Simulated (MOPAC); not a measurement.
# PM7 run of C6H10 (SMILES C#CCCCC)

We compute a geometry optimisation of C6H10. 

Program for the calculation: MOPAC 23.2.5.

4 further runs of the same task are left out: 2 that didn't finish, 2 set aside as unsound or not needed.

**1. Starting point**

The species is C6H10 (16 atoms), meant as a singlet with charge 0. SMILES: `C#CCCCC`. All atoms were displaced at random from a relaxed shape. The run starts from this shape.

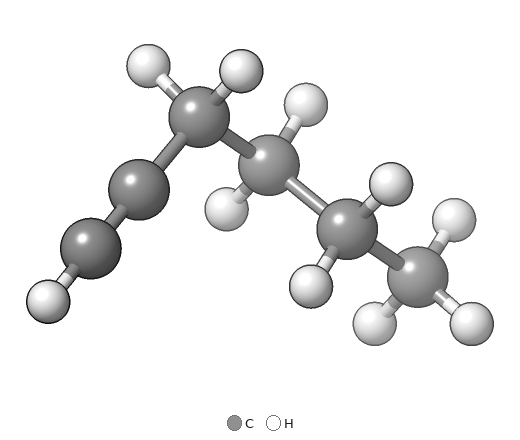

The structure, seen from a chosen angle (carbon grey, hydrogen white).

**2. A structure relaxation at PM7**

Input file c6h10.mop:

```
PM7 BONDS CYCLES=300 DISP CHARGE=0 GNORM=0.02 MULLIK AUX(PRECISION=9) THREADS=1
1-Hexyne
C#CCCCC
C      2.659480     0.582171    -1.476703
C      2.073536    -0.091572    -0.691247
C      1.358588    -0.907231     0.292628
C     -0.164663    -0.823941     0.129555
C     -0.705717     0.562759     0.416676
C     -2.227299     0.655678     0.266933
H      3.176018     1.190306    -2.181420
H      1.673154    -1.966117     0.160547
H      1.649564    -0.624907     1.314780
H     -0.625742    -1.548624     0.840409
H     -0.454905    -1.132515    -0.880449
H     -0.222590     1.282453    -0.250196
H     -0.438068     0.857791     1.443148
H     -2.508410     0.382401    -0.767848
H     -2.719431    -0.067024     0.930037
H     -2.588340     1.659542     0.450849
```

The run is started by

```console
$ mopac c6h10.mop
```

c6h10.out:

```text
MOPAC v23.2.5
PM7 CALCULATION RESULTS

 *  PM7        - The PM7 Hamiltonian to be used
 *
 *
 *
 *                 CHARGE ON SYSTEM = 0
 *
 *
 *
 *  THREADS=1  - MULTI-THREADING NOT USED
 *  CYCLES=    - DO A MAXIMUM OF 300 STEPS
 *  GNORM      - EXIT WHEN GRADIENT NORM DROPS BELOW 0.020
 *  AUX        - OUTPUT AUXILIARY INFORMATION
 *  DISP       - PRINT DISPERSION AND HYDROGEN BOND ENERGIES
 *  BONDS      - FINAL BOND-ORDER MATRIX TO BE PRINTED
 *  MULLIK     - THE MULLIKEN ANALYSIS TO BE PERFORMED
PM7 BONDS CYCLES=300 DISP CHARGE=0 GNORM=0.02 MULLIK AUX(PRECISION=9) THREADS=1
 1-Hexyne
 C#CCCCC
   ATOM   CHEMICAL          X               Y               Z
  NUMBER   SYMBOL      (ANGSTROMS)     (ANGSTROMS)     (ANGSTROMS)

     1       C          2.65948000  *   0.58217100  *  -1.47670300  *
     2       C          2.07353600  *  -0.09157200  *  -0.69124700  *
     3       C          1.35858800  *  -0.90723100  *   0.29262800  *
     4       C         -0.16466300  *  -0.82394100  *   0.12955500  *
     5       C         -0.70571700  *   0.56275900  *   0.41667600  *
     6       C         -2.22729900  *   0.65567800  *   0.26693300  *
     7       H          3.17601800  *   1.19030600  *  -2.18142000  *
     8       H          1.67315400  *  -1.96611700  *   0.16054700  *
     9       H          1.64956400  *  -0.62490700  *   1.31478000  *
    10       H         -0.62574200  *  -1.54862400  *   0.84040900  *
    11       H         -0.45490500  *  -1.13251500  *  -0.88044900  *
    12       H         -0.22259000  *   1.28245300  *  -0.25019600  *
    13       H         -0.43806800  *   0.85779100  *   1.44314800  *
    14       H         -2.50841000  *   0.38240100  *  -0.76784800  *
    15       H         -2.71943100  *  -0.06702400  *   0.93003700  *
    16       H         -2.58834000  *   1.65954200  *   0.45084900  *

          CARTESIAN COORDINATES

    NO.       ATOM           X           Y           Z

     1         C          2.6595      0.5822     -1.4767
     2         C          2.0735     -0.0916     -0.6912
     3         C          1.3586     -0.9072      0.2926
     4         C         -0.1647     -0.8239      0.1296
     5         C         -0.7057      0.5628      0.4167
     6         C         -2.2273      0.6557      0.2669
     7         H          3.1760      1.1903     -2.1814
     8         H          1.6732     -1.9661      0.1605
     9         H          1.6496     -0.6249      1.3148
    10         H         -0.6257     -1.5486      0.8404
    11         H         -0.4549     -1.1325     -0.8804
    12         H         -0.2226      1.2825     -0.2502
    13         H         -0.4381      0.8578      1.4431
    14         H         -2.5084      0.3824     -0.7678
    15         H         -2.7194     -0.0670      0.9300
    16         H         -2.5883      1.6595      0.4508

           Empirical Formula: C6 H10  =    16 atoms

      MOLECULAR POINT GROUP   :   C1

      RHF CALCULATION, NO. OF DOUBLY OCCUPIED LEVELS = 17

          Geometry optimization using EF

          DIAGONAL MATRIX USED AS START HESSIAN

 CYCLE:     1 TIME:   0.000 TIME LEFT:  2.00D  GRAD.:   130.661 HEAT:  34.13337
 CYCLE:     2 TIME:   0.016 TIME LEFT:  2.00D  GRAD.:    28.450 HEAT:  32.48003
 CYCLE:     3 TIME:   0.000 TIME LEFT:  2.00D  GRAD.:    34.594 HEAT:  32.43344
 CYCLE:     4 TIME:   0.000 TIME LEFT:  2.00D  GRAD.:    31.254 HEAT:  32.35972
 CYCLE:     5 TIME:   0.008 TIME LEFT:  2.00D  GRAD.:    33.687 HEAT:  32.31667
 CYCLE:     6 TIME:   0.000 TIME LEFT:  2.00D  GRAD.:    11.527 HEAT:  31.94355
 CYCLE:     7 TIME:   0.008 TIME LEFT:  2.00D  GRAD.:     9.914 HEAT:  31.91020
 CYCLE:     8 TIME:   0.008 TIME LEFT:  2.00D  GRAD.:     7.288 HEAT:  31.88626
 CYCLE:     9 TIME:   0.000 TIME LEFT:  2.00D  GRAD.:     5.371 HEAT:  31.87002
 CYCLE:    10 TIME:   0.008 TIME LEFT:  2.00D  GRAD.:     4.880 HEAT:  31.86390
 CYCLE:    11 TIME:   0.000 TIME LEFT:  2.00D  GRAD.:     2.352 HEAT:  31.85075
 CYCLE:    12 TIME:   0.008 TIME LEFT:  2.00D  GRAD.:     2.541 HEAT:  31.84524
 CYCLE:    13 TIME:   0.000 TIME LEFT:  2.00D  GRAD.:     2.775 HEAT:  31.83831
 CYCLE:    14 TIME:   0.000 TIME LEFT:  2.00D  GRAD.:     2.554 HEAT:  31.83285
 CYCLE:    15 TIME:   0.008 TIME LEFT:  2.00D  GRAD.:     3.340 HEAT:  31.83032
 CYCLE:    16 TIME:   0.000 TIME LEFT:  2.00D  GRAD.:     2.533 HEAT:  31.82449
 CYCLE:    17 TIME:   0.008 TIME LEFT:  2.00D  GRAD.:     1.690 HEAT:  31.81961
 CYCLE:    18 TIME:   0.000 TIME LEFT:  2.00D  GRAD.:     1.739 HEAT:  31.81487
 CYCLE:    19 TIME:   0.000 TIME LEFT:  2.00D  GRAD.:     2.099 HEAT:  31.80854
 CYCLE:    20 TIME:   0.008 TIME LEFT:  2.00D  GRAD.:     1.866 HEAT:  31.80517
 CYCLE:    21 TIME:   0.008 TIME LEFT:  2.00D  GRAD.:     1.403 HEAT:  31.80192
 CYCLE:    22 TIME:   0.000 TIME LEFT:  2.00D  GRAD.:     0.960 HEAT:  31.79973
 CYCLE:    23 TIME:   0.008 TIME LEFT:  2.00D  GRAD.:     0.987 HEAT:  31.79796
 CYCLE:    24 TIME:   0.000 TIME LEFT:  2.00D  GRAD.:     1.013 HEAT:  31.79624
 CYCLE:    25 TIME:   0.008 TIME LEFT:  2.00D  GRAD.:     0.760 HEAT:  31.79519
 CYCLE:    26 TIME:   0.000 TIME LEFT:  2.00D  GRAD.:     0.580 HEAT:  31.79440
 CYCLE:    27 TIME:   0.008 TIME LEFT:  2.00D  GRAD.:     0.495 HEAT:  31.79377
 CYCLE:    28 TIME:   0.008 TIME LEFT:  2.00D  GRAD.:     0.487 HEAT:  31.79327
 CYCLE:    29 TIME:   0.000 TIME LEFT:  2.00D  GRAD.:     0.454 HEAT:  31.79288
 CYCLE:    30 TIME:   0.008 TIME LEFT:  2.00D  GRAD.:     0.358 HEAT:  31.79256
 CYCLE:    31 TIME:   0.000 TIME LEFT:  2.00D  GRAD.:     0.274 HEAT:  31.79237
 CYCLE:    32 TIME:   0.008 TIME LEFT:  2.00D  GRAD.:     0.236 HEAT:  31.79225
 CYCLE:    33 TIME:   0.000 TIME LEFT:  2.00D  GRAD.:     0.242 HEAT:  31.79212
 CYCLE:    34 TIME:   0.008 TIME LEFT:  2.00D  GRAD.:     0.259 HEAT:  31.79195
 CYCLE:    35 TIME:   0.000 TIME LEFT:  2.00D  GRAD.:     0.269 HEAT:  31.79176
 CYCLE:    36 TIME:   0.000 TIME LEFT:  2.00D  GRAD.:     0.315 HEAT:  31.79153
 CYCLE:    37 TIME:   0.008 TIME LEFT:  2.00D  GRAD.:     0.448 HEAT:  31.79124
 CYCLE:    38 TIME:   0.000 TIME LEFT:  2.00D  GRAD.:     0.504 HEAT:  31.79091
 CYCLE:    39 TIME:   0.008 TIME LEFT:  2.00D  GRAD.:     0.724 HEAT:  31.78982
 CYCLE:    40 TIME:   0.000 TIME LEFT:  2.00D  GRAD.:     0.622 HEAT:  31.78929
 CYCLE:    41 TIME:   0.008 TIME LEFT:  2.00D  GRAD.:     1.462 HEAT:  31.78937
 CYCLE:    42 TIME:   0.000 TIME LEFT:  2.00D  GRAD.:     0.607 HEAT:  31.78730
 CYCLE:    43 TIME:   0.000 TIME LEFT:  2.00D  GRAD.:     0.434 HEAT:  31.78695
 CYCLE:    44 TIME:   0.008 TIME LEFT:  2.00D  GRAD.:     0.559 HEAT:  31.78611
 CYCLE:    45 TIME:   0.000 TIME LEFT:  2.00D  GRAD.:     0.288 HEAT:  31.78591
 CYCLE:    46 TIME:   0.008 TIME LEFT:  2.00D  GRAD.:     0.182 HEAT:  31.78576
 CYCLE:    47 TIME:   0.000 TIME LEFT:  2.00D  GRAD.:     0.250 HEAT:  31.78552
 CYCLE:    48 TIME:   0.008 TIME LEFT:  2.00D  GRAD.:     0.267 HEAT:  31.78541
 CYCLE:    49 TIME:   0.000 TIME LEFT:  2.00D  GRAD.:     0.207 HEAT:  31.78532
 CYCLE:    50 TIME:   0.000 TIME LEFT:  2.00D  GRAD.:     0.195 HEAT:  31.78523
 CYCLE:    51 TIME:   0.008 TIME LEFT:  2.00D  GRAD.:     0.436 HEAT:  31.78537
 CYCLE:    52 TIME:   0.000 TIME LEFT:  2.00D  GRAD.:     0.202 HEAT:  31.78508
 CYCLE:    53 TIME:   0.008 TIME LEFT:  2.00D  GRAD.:     0.264 HEAT:  31.78509
 CYCLE:    54 TIME:   0.000 TIME LEFT:  2.00D  GRAD.:     0.114 HEAT:  31.78495
 CYCLE:    55 TIME:   0.008 TIME LEFT:  2.00D  GRAD.:     0.243 HEAT:  31.78522
 CYCLE:    56 TIME:   0.000 TIME LEFT:  2.00D  GRAD.:     0.102 HEAT:  31.78498
 CYCLE:    57 TIME:   0.008 TIME LEFT:  2.00D  GRAD.:     0.391 HEAT:  31.78537
 CYCLE:    58 TIME:   0.000 TIME LEFT:  2.00D  GRAD.:     0.093 HEAT:  31.78491
 CYCLE:    59 TIME:   0.008 TIME LEFT:  2.00D  GRAD.:     0.081 HEAT:  31.78491
 CYCLE:    60 TIME:   0.000 TIME LEFT:  2.00D  GRAD.:     0.121 HEAT:  31.78487
 CYCLE:    61 TIME:   0.000 TIME LEFT:  2.00D  GRAD.:     0.149 HEAT:  31.78488
 CYCLE:    62 TIME:   0.008 TIME LEFT:  2.00D  GRAD.:     0.152 HEAT:  31.78496
 CYCLE:    63 TIME:   0.000 TIME LEFT:  2.00D  GRAD.:     0.104 HEAT:  31.78487
 CYCLE:    64 TIME:   0.008 TIME LEFT:  2.00D  GRAD.:     0.617 HEAT:  31.78534
 CYCLE:    65 TIME:   0.000 TIME LEFT:  2.00D  GRAD.:     0.318 HEAT:  31.78498
 CYCLE:    66 TIME:   0.008 TIME LEFT:  2.00D  GRAD.:     0.096 HEAT:  31.78483
 CYCLE:    67 TIME:   0.000 TIME LEFT:  2.00D  GRAD.:     0.074 HEAT:  31.78482
 CYCLE:    68 TIME:   0.000 TIME LEFT:  2.00D  GRAD.:     0.164 HEAT:  31.78481
 CYCLE:    69 TIME:   0.008 TIME LEFT:  2.00D  GRAD.:     0.080 HEAT:  31.78478
 CYCLE:    70 TIME:   0.000 TIME LEFT:  2.00D  GRAD.:     0.058 HEAT:  31.78477
 CYCLE:    71 TIME:   0.008 TIME LEFT:  2.00D  GRAD.:     0.115 HEAT:  31.78474
 CYCLE:    72 TIME:   0.000 TIME LEFT:  2.00D  GRAD.:     0.326 HEAT:  31.78520
 CYCLE:    73 TIME:   0.000 TIME LEFT:  2.00D  GRAD.:     0.058 HEAT:  31.78470
 CYCLE:    74 TIME:   0.008 TIME LEFT:  2.00D  GRAD.:     0.055 HEAT:  31.78470
 CYCLE:    75 TIME:   0.000 TIME LEFT:  2.00D  GRAD.:     0.316 HEAT:  31.78487
 CYCLE:    76 TIME:   0.008 TIME LEFT:  2.00D  GRAD.:     0.080 HEAT:  31.78466
 CYCLE:    77 TIME:   0.000 TIME LEFT:  2.00D  GRAD.:     0.036 HEAT:  31.78467
 CYCLE:    78 TIME:   0.000 TIME LEFT:  2.00D  GRAD.:     0.035 HEAT:  31.78466
 CYCLE:    79 TIME:   0.008 TIME LEFT:  2.00D  GRAD.:     0.033 HEAT:  31.78466
 CYCLE:    80 TIME:   0.000 TIME LEFT:  2.00D  GRAD.:     0.161 HEAT:  31.78469
 CYCLE:    81 TIME:   0.008 TIME LEFT:  2.00D  GRAD.:     0.450 HEAT:  31.78833
 CYCLE:    82 TIME:   0.008 TIME LEFT:  2.00D  GRAD.:     0.117 HEAT:  31.78467
 CYCLE:    83 TIME:   0.000 TIME LEFT:  2.00D  GRAD.:     0.076 HEAT:  31.78468
 CYCLE:    84 TIME:   0.008 TIME LEFT:  2.00D  GRAD.:     0.038 HEAT:  31.78468
 CYCLE:    85 TIME:   0.000 TIME LEFT:  2.00D  GRAD.:     0.058 HEAT:  31.78466
 CYCLE:    86 TIME:   0.000 TIME LEFT:  2.00D  GRAD.:     0.033 HEAT:  31.78467
 CYCLE:    87 TIME:   0.008 TIME LEFT:  2.00D  GRAD.:     0.030 HEAT:  31.78466

 HEAT OF FORMATION IS ESSENTIALLY STATIONARY

 -------------------------------------------------------------------------------
 PM7 BONDS CYCLES=300 DISP CHARGE=0 GNORM=0.02 MULLIK AUX(PRECISION=9) THREADS=1
 1-Hexyne
 C#CCCCC

     GEOMETRY OPTIMISED USING EIGENVECTOR FOLLOWING (EF).
     SCF FIELD WAS ACHIEVED

                              PM7 CALCULATION

          FINAL HEAT OF FORMATION =         31.78466 KCAL/MOL =     132.98703 KJ/MOL

          TOTAL ENERGY            =     -20084.37271 KCAL/MOL = ELECTRONIC ENERGY + CORE-CORE REPULSION
          ENERGY OF ATOMS         =      20106.53248 KCAL/MOL
                              SUM =         22.15977 KCAL/MOL
          DISPERSION ENERGY       =         -1.01891 KCAL/MOL
                              SUM =         21.14085 KCAL/MOL = FINAL HEAT OF FORMATION

     *    WARNING - An energy term is incorrect or missing!

     *    FINAL HEAT OF FORMATION     =     31.78466 KCAL/MOL
     *    SUM OF CONTRIBUTIONS TO HoF =     21.14085 KCAL/MOL
     *                     DIFFERENCE =     10.64381 KCAL/MOL

          TOTAL ENERGY            =       -870.94083 EV
          ELECTRONIC ENERGY       =      -3706.63090 EV
          CORE-CORE REPULSION     =       2835.69007 EV
          COSMO AREA              =        145.33 SQUARE ANGSTROMS
          COSMO VOLUME            =        134.58 CUBIC ANGSTROMS

          GRADIENT NORM           =          0.02999          =       0.00750 PER ATOM
          IONIZATION POTENTIAL    =         10.420499 EV
          HOMO LUMO ENERGIES (EV) =        -10.420  1.579
          NO. OF FILLED LEVELS    =         17
          MOLECULAR WEIGHT        =         82.1450         POINT GROUP:  C1

          MOLECULAR DIMENSIONS (Angstroms)

            Atom       Atom       Distance
            H    15    H     7     6.74922
            H    16    H     8     4.60890
            H     9    H    14     2.94099

          SCF CALCULATIONS        =         94

          WALL-CLOCK TIME         =      0.336 SECONDS
          COMPUTATION TIME        =      0.321 SECONDS

   ATOM   CHEMICAL          X               Y               Z
  NUMBER   SYMBOL      (ANGSTROMS)     (ANGSTROMS)     (ANGSTROMS)

     1       C          2.64526789  *   0.57785662  *  -1.52177857  *
     2       C          2.05302467  *  -0.10784112  *  -0.67156763  *
     3       C          1.36718038  *  -0.89684044  *   0.30618370  *
     4       C         -0.16135222  *  -0.82392919  *   0.11764351  *
     5       C         -0.69859981  *   0.57222988  *   0.45654629  *
     6       C         -2.21011681  *   0.64030292  *   0.24318351  *
     7       H          3.13362227  *   1.14080002  *  -2.22195554  *
     8       H          1.69751717  *  -1.96151016  *   0.24762832  *
     9       H          1.63513192  *  -0.56583037  *   1.33764895  *
    10       H         -0.64980070  *  -1.58303332  *   0.75611391  *
    11       H         -0.42270237  *  -1.08726991  *  -0.92502054  *
    12       H         -0.19164385  *   1.33125196  *  -0.17161933  *
    13       H         -0.44985225  *   0.83317669  *   1.50214763  *
    14       H         -2.47733122  *   0.43217920  *  -0.79909369  *
    15       H         -2.73837017  *  -0.08529560  *   0.87133024  *
    16       H         -2.60042676  *   1.63436536  *   0.48902054  *

                             CARTESIAN COORDINATES

   1    C        2.645267892     0.577856625    -1.521778571
   2    C        2.053024667    -0.107841124    -0.671567633
   3    C        1.367180381    -0.896840435     0.306183696
   4    C       -0.161352222    -0.823929190     0.117643510
   5    C       -0.698599812     0.572229876     0.456546294
   6    C       -2.210116811     0.640302916     0.243183508
   7    H        3.133622272     1.140800022    -2.221955541
   8    H        1.697517172    -1.961510162     0.247628325
   9    H        1.635131922    -0.565830373     1.337648949
  10    H       -0.649800703    -1.583033323     0.756113911
  11    H       -0.422702375    -1.087269912    -0.925020537
  12    H       -0.191643848     1.331251959    -0.171619328
  13    H       -0.449852250     0.833176685     1.502147631
  14    H       -2.477331220     0.432179200    -0.799093692
  15    H       -2.738370169    -0.085295599     0.871330239
  16    H       -2.600426756     1.634365360     0.489020545

           Empirical Formula: C6 H10  =    16 atoms

      MOLECULAR POINT GROUP   :   C1

                  EIGENVALUES
 -29.19188 -26.62703 -24.88592 -22.05589 -20.23324 -18.07188 -16.30238 -15.30641
 -14.94625 -14.73741 -13.45865 -12.72931 -12.42161 -11.91192 -11.39648 -10.51925
 -10.42050   1.57857   1.64882   3.81842   4.21165   4.49812   4.63951   5.32948
   5.43719   5.76827   5.84749   5.92072   6.13911   6.46984   6.51077   6.65382
   7.00667   7.08394

              NET ATOMIC CHARGES AND DIPOLE CONTRIBUTIONS

  ATOM NO.   TYPE          CHARGE      No. of ELECS.   s-Pop       p-Pop
    1          C          -0.246573        4.2466     1.13779     3.10879
    2          C          -0.048549        4.0485     1.11470     2.93385
    3          C          -0.252878        4.2529     1.04112     3.21175
    4          C          -0.255058        4.2551     1.06035     3.19471
    5          C          -0.251376        4.2514     1.05551     3.19587
    6          C          -0.439999        4.4400     1.05193     3.38807
    7          H           0.184221        0.8158     0.81578
    8          H           0.160235        0.8398     0.83976
    9          H           0.162556        0.8374     0.83744
   10          H           0.137149        0.8629     0.86285
   11          H           0.144693        0.8553     0.85531
   12          H           0.143539        0.8565     0.85646
   13          H           0.134051        0.8659     0.86595
   14          H           0.143748        0.8563     0.85625
   15          H           0.141849        0.8582     0.85815
   16          H           0.142394        0.8576     0.85761
 DIPOLE           X         Y         Z       TOTAL
 POINT-CHG.    -0.703    -0.533     0.727     1.143
 HYBRID         0.039     0.009    -0.043     0.059
 SUM           -0.664    -0.524     0.684     1.088

          ATOMIC ORBITAL ELECTRON POPULATIONS

     Atom    s        px        py        pz
    1  C   1.13779   1.03346   1.04006   1.03526
    2  C   1.11470   0.97784   0.97784   0.97817
    3  C   1.04112   1.01820   1.11131   1.08225
    4  C   1.06035   0.97882   1.05615   1.15974
    5  C   1.05551   1.00378   1.04083   1.15125
    6  C   1.05193   1.04425   1.17162   1.17220
    7  H   0.81578
    8  H   0.83976
    9  H   0.83744
   10  H   0.86285
   11  H   0.85531
   12  H   0.85646
   13  H   0.86595
   14  H   0.85625
   15  H   0.85815
   16  H   0.85761

          BONDING CONTRIBUTION OF EACH M.O.

  2.0029  1.9855  1.9568  2.0106  1.9850  1.9452  1.9396  1.9528  1.9854  1.9558
  1.9585  1.9379  1.9990  1.9827  1.9602  1.9868  1.9718 -2.0100 -2.0123 -1.9824
 -1.9918 -2.0011 -1.9933 -1.9590 -1.9557 -1.9665 -1.9807 -1.9540 -2.0107 -1.9548
 -1.9508 -1.9518 -1.9167 -1.9252

            (VALENCIES)   BOND ORDERS

     1  C     (3.957)     2  C 2.928     7  H 0.959     4  C 0.020     3  C 0.017     8  H 0.016     9  H 0.016

     2  C     (3.984)     1  C 2.928     3  C 1.040

     3  C     (3.952)     2  C 1.040     4  C 0.984     8  H 0.950     9  H 0.949     1  C 0.017

     4  C     (3.957)     5  C 1.003     3  C 0.984    10  H 0.971    11  H 0.969     1  C 0.020

     5  C     (3.959)     6  C 1.007     4  C 1.003    13  H 0.972    12  H 0.969

     6  C     (3.933)     5  C 1.007    15  H 0.973    14  H 0.972    16  H 0.972

     7  H     (0.966)     1  C 0.959

     8  H     (0.974)     3  C 0.950     1  C 0.016

     9  H     (0.974)     3  C 0.949     1  C 0.016

    10  H     (0.981)     4  C 0.971

    11  H     (0.979)     4  C 0.969

    12  H     (0.979)     5  C 0.969

    13  H     (0.982)     5  C 0.972

    14  H     (0.979)     6  C 0.972

    15  H     (0.980)     6  C 0.973

    16  H     (0.980)     6  C 0.972

           MULLIKEN POPULATION ANALYSIS

        MULLIKEN POPULATIONS AND CHARGES

      NO.  ATOM   POPULATION      CHARGE
        1    C     4.291314     -0.291314
        2    C     4.064901     -0.064901
        3    C     4.352473     -0.352473
        4    C     4.343623     -0.343623
        5    C     4.339427     -0.339427
        6    C     4.573172     -0.573172
        7    H     0.754633      0.245367
        8    H     0.793314      0.206686
        9    H     0.790201      0.209799
       10    H     0.817949      0.182051
       11    H     0.808435      0.191565
       12    H     0.809924      0.190076
       13    H     0.821591      0.178409
       14    H     0.811576      0.188424
       15    H     0.813855      0.186145
       16    H     0.813613      0.186387

 *                    *
 * JOB ENDED NORMALLY *
 *                    *

 TOTAL JOB TIME:             0.34 SECONDS

 == MOPAC DONE ==
```

It took 0.36 s on 1 thread of Arm Neoverse N1, shared host.

Step by step:

| step | energy from the first frame kept (eV) | largest force (eV/Å) |
| --- | --- | --- |
| 0 | 0.0000 | 3.7600 |
| 4 | -0.0788 | 0.6551 |
| 8 | -0.0981 | 0.1228 |
| 12 | -0.0995 | 0.0633 |
| 16 | -0.1003 | 0.0341 |
| 20 | -0.1011 | 0.0304 |
| 24 | -0.1014 | 0.0135 |
| 28 | -0.1015 | 0.0075 |
| 32 | -0.1015 | 0.0042 |
| 36 | -0.1016 | 0.0092 |
| 40 | -0.1016 | 0.0254 |
| 44 | -0.1018 | 0.0055 |
| 48 | -0.1018 | 0.0045 |
| 52 | -0.1018 | 0.0046 |
| 56 | -0.1018 | 0.0072 |
| 60 | -0.1018 | 0.0034 |
| 64 | -0.1018 | 0.0071 |
| 68 | -0.1018 | 0.0018 |
| 72 | -0.1018 | 0.0010 |
| 76 | -0.1018 | 0.0010 |
| 80 | -0.1017 | 0.0073 |
| 84 | -0.1018 | 0.0011 |
| 86 | -0.1018 | 0.0007 |

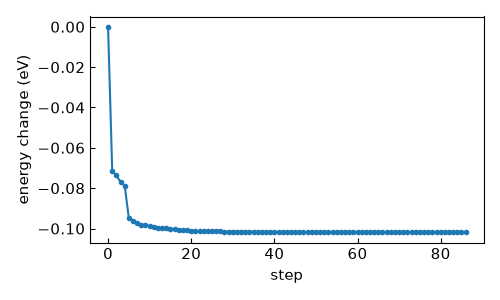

Energy along the run.

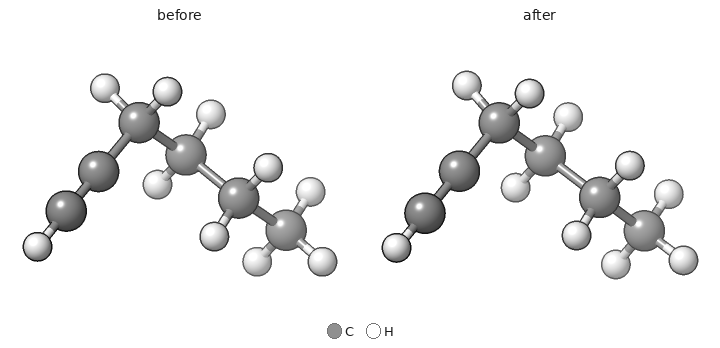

Before and after, at one scale.

After the run. Bond lengths: C1–C2 1.242 Å, C2–C3 1.431 Å, C3–C4 1.542 Å, C4–C5 1.534 Å, C5–C6 1.528 Å, C1–H7 1.023 Å, C3–H8 1.116 Å, C3–H9 1.116 Å, C4–H10 1.106 Å, C4–H11 1.107 Å, C5–H12 1.108 Å, C5–H13 1.106 Å, C6–H14 1.096 Å, C6–H15 1.095 Å, C6–H16 1.096 Å. Some angles: C1–C2–C3 179.8°, C2–C3–C4 111.4°, C3–C4–C5 111.3°, C4–C5–C6 110.9°, C2–C1–H7 179.9°, C2–C3–H8 110.4°, C2–C3–H9 110.7°, C4–C3–H8 109.4°, C4–C3–H9 109.7°, C3–C4–H10 109.6°.

**3. Summary of results**

Level: PM7.

```
               quantity          value
total energy at the end   -32.00649 Eh
          dipole moment         1.09 D
            HOMO energy      -10.42 eV
            LUMO energy        1.58 eV
          HOMO–LUMO gap       12.00 eV
      dispersion energy   -4.26 kJ/mol
      heat of formation  31.8 kcal/mol
```

What this shows: At the final geometry: Bond lengths: C1–C2 1.242 Å, C2–C3 1.431 Å, C3–C4 1.542 Å, C4–C5 1.534 Å, C5–C6 1.528 Å, C1–H7 1.023 Å, C3–H8 1.116 Å, C3–H9 1.116 Å, C4–H10 1.106 Å, C4–H11 1.107 Å, C5–H12 1.108 Å, C5–H13 1.106 Å, C6–H14 1.096 Å, C6–H15 1.095 Å, C6–H16 1.096 Å. Some angles: C1–C2–C3 179.8°, C2–C3–C4 111.4°, C3–C4–C5 111.3°, C4–C5–C6 110.9°, C2–C1–H7 179.9°, C2–C3–H8 110.4°, C2–C3–H9 110.7°, C4–C3–H8 109.4°, C4–C3–H9 109.7°, C3–C4–H10 109.6°. The optimisation took 86 steps and changed the energy by -0.102 eV.
